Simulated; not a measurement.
A series of calculations on WH$_{6}$OClF

### Relaxation

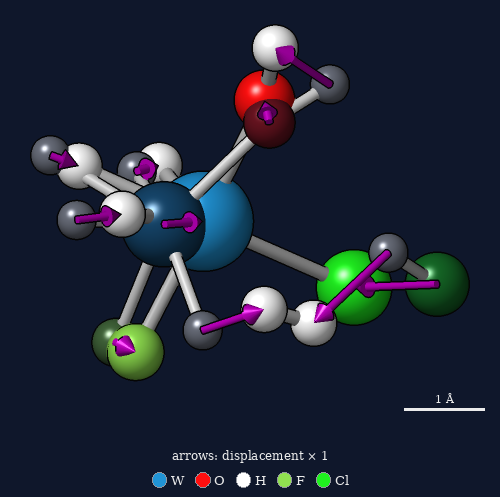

This is a relaxation of WH6OClF. The starting structure is drawn faded, the final one solid; purple arrows show the displacements, at their true length. The two geometries are superimposed by the best rigid fit.

The picture is a ball-and-stick view, seen face on.

The run was meant to prepare an end point of a later path (reaction) calculation, from a guessed geometry; whether the relaxed structure still is that end point isn't judged here.

Level of theory: RKS PBE/def2-SVP. Settings: no spin polarisation; force threshold 0.03 eV/Å; at most 50 steps.

Q: What did the optimiser do to the structure, and how much energy did it gain?

A: The largest move after the best rigid fit is that of an H atom, 1.50 Å. By element the largest moves are H 1.50 Å, Cl 1.44 Å, W 0.70 Å, F 0.41 Å, O 0.37 Å. Near-neighbour distances that change, for instance: H–H 2.615 → 0.777 Å, Cl–H 1.343 → 2.960 Å, Cl–W 3.587 → 2.390 Å, H–W 1.781 → 2.512 Å. New bonds form, among them: Cl–W (3.59 → 2.39 Å), H–H (2.61 → 0.78 Å). Bonds break, among them: Cl–H (1.34 → 2.96 Å), H–W (1.78 → 2.51 Å). Among the angles between lasting bonds that change: H–W–F 77.3° → 98.4°, O–W–H 105.0° → 84.4°, H–W–F 101.5° → 80.9°. Over 27 accepted moves (29 points after the start) the energy falls by 1.714 eV. Largest force component: 1.4 eV/Å at the start, 0.011 eV/Å at the end. The line search rejected the trial steps at points 9, 16 of the run, counted from 0.

Limits of the set-up: the start holds two separate molecules, 2.2 Å apart at their closest, whose relative position is a soft coordinate and is computed without a dispersion correction.

### Relaxation

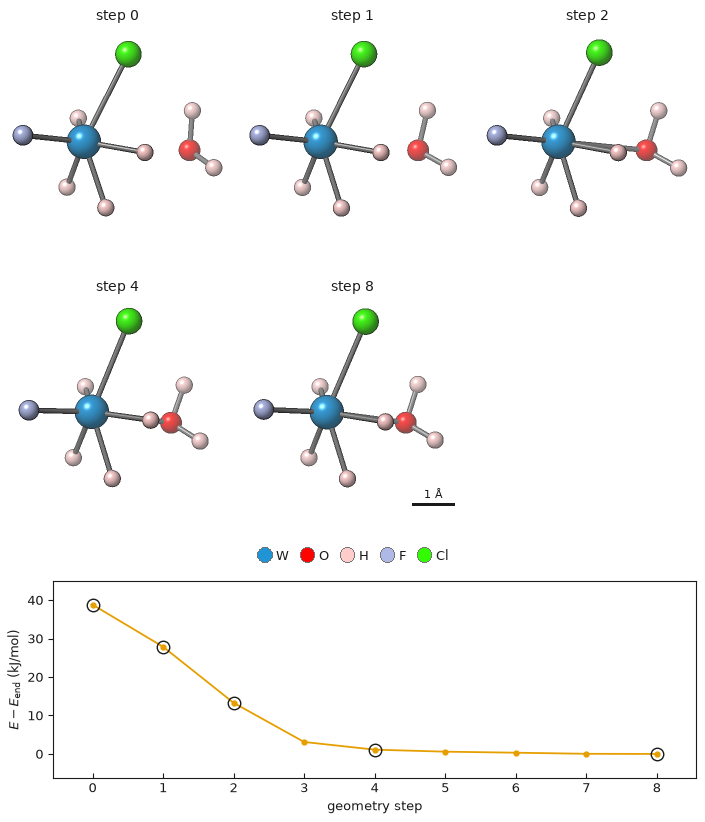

Frames of a relaxation of WH6OClF, marked on the history of the run. A ball-and-stick model, seen at a tilt.

The run was meant to prepare an end point of a later path (reaction) calculation, from a guessed geometry; whether the relaxed structure still is that end point isn't judged here.

The calculation used RKS PBE/def2-SVP. Set-up: no spin polarisation; force threshold 0.03 eV/Å; at most 50 steps.

### Describe the path.

After 8 geometry steps the energy has fallen by 38.8 kJ/mol. Largest force component: 0.6 eV/Å at the start, 0.0081 eV/Å at the end. The atom that moves furthest after the best rigid fit is the O atom (0.53 Å). Largest moves by element: O 0.53 Å, H 0.36 Å, F 0.21 Å, W 0.21 Å, Cl 0.12 Å. Some distances before and after: O–W 3.121 → 2.385 Å, H–W 3.407 → 2.857 Å, H–W 3.135 → 2.753 Å, Cl–W 2.388 → 2.402 Å. New bonds form, among them: O–W (3.12 → 2.39 Å). Among the angles between lasting bonds that change: H–W–H 122.7° → 127.8°, H–W–F 106.3° → 101.9°, H–W–Cl 134.5° → 138.8°. From step 0 to 1: the O atom moves most (0.20 Å), energy −11.0 kJ/mol. From step 1 to 2: the O atom moves most (0.19 Å), energy −14.6 kJ/mol. From step 2 to 4: an H atom moves most (0.23 Å), energy −12.2 kJ/mol. From step 4 to 8: an H atom moves most (0.05 Å), energy −1.12 kJ/mol.

```csv
step,"E − E(0), kJ/mol","largest force component, eV/Å"
0,0.00,0.5995
1,-10.95,1.1965
2,-25.52,1.1597
3,-35.71,0.9657
4,-37.70,0.5548
5,-38.23,0.3314
6,-38.50,0.1966
7,-38.78,0.0646
8,-38.82,0.0081
```

Limits of the set-up: the start holds two separate molecules, 2.5 Å apart at their closest, whose relative position is a soft coordinate and is computed without a dispersion correction.

### Path

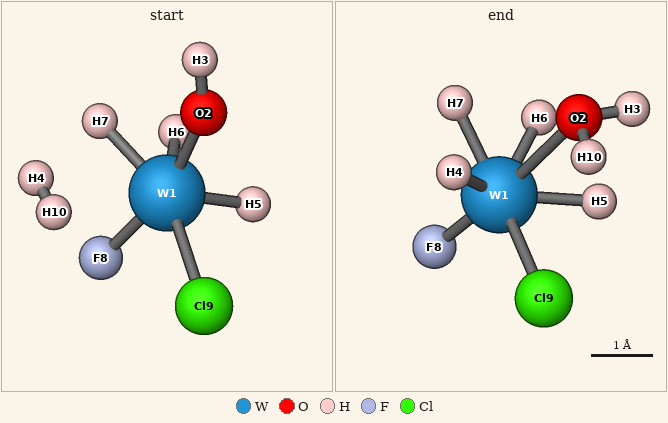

The two relaxed end points of a path for WH$_{6}$OClF, made up at the start of WH₄OClF and H₂. Style: ball-and-stick. Shown from a free direction.

All numbers below come from an electronic-structure code, RKS PBE/def2-SVP.

Run with 5 movable images; climbing image; force threshold 0.05 eV/Å; iteration limit 60.

Start:
```xyz
10

W    -0.0723    0.5705    0.3158
O    -0.5388    0.1645    2.0495
H    -0.6837   -0.4572    2.7829
H     2.0047   -0.7664    0.7742
H    -1.4559    1.4540   -0.0495
H    -1.3786   -0.3493   -0.2985
H    -0.1270   -1.1348    0.0791
F     0.6567    0.4872   -1.3927
Cl    1.0803    2.6200    0.7426
H     2.2922   -0.0706    0.9682
```

End:
```xyz
10

W     0.2036    0.3599   -0.2625
O     0.1681   -0.2284    2.0489
H    -0.6780    0.0651    2.4387
H     1.6078   -0.3743    0.3036
H    -0.9369    1.2302    0.6242
H    -1.2739   -0.4393    0.0106
H     0.1987   -1.3370   -0.2030
F     0.1789    0.6776   -2.0796
Cl    1.4784    2.1682    0.6722
H     0.8309    0.3958    2.4184
```

**What barrier does the band find between them, and by what path?**

The highest point, image 2, lies 144.5 kJ/mol above the start and 115.4 kJ/mol above the end; the end is at +29.2 kJ/mol relative to the start. Breaking: H4–H10 (0.78 → 3.01 at the top → 2.38 Å). Forming: O2–H10 (3.04 → 3.20 at the top → 0.98 Å), W1–H4 (2.51 → 1.75 at the top → 1.68 Å). The band is converged. At the top, the vibrational analysis gives one imaginary mode (170i cm⁻¹), as a transition state must have.

Energies of the converged images:

| image | path (Å) | E (kJ/mol) |
| --- | --- | --- |
| 0 | 0.00 | 0.0 |
| 1 | 1.53 | 108.5 |
| 2 | 3.06 | 144.5 |
| 3 | 4.42 | 128.2 |
| 4 | 5.79 | 47.7 |
| 5 | 7.15 | 34.3 |
| 6 | 8.51 | 29.2 |

The geometry at the top of the path:

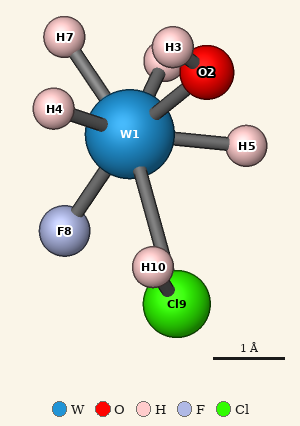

Limits of the set-up: the start holds two separate molecules, 2.3 Å apart at their closest, whose relative position is a soft coordinate and is computed without a dispersion correction.

Wall times: PBE/def2-SVP relaxation (2 runs, 10 atoms), 27 to 83 s each; PBE/def2-SVP vibrational analysis, 97 s; PBE/def2-SVP path search (10 atoms), 7.1 min. They ran on 2 threads of Arm Neoverse V1. Launch command: `dft run input.yaml --threads 2 --pin off --max-ram 3072MiB --backend cpu --events-out ev --progress --plain --runs-dir out`. This isn't a like-for-like benchmark. The hosts were shared, so the times are rough. The program was a development build.
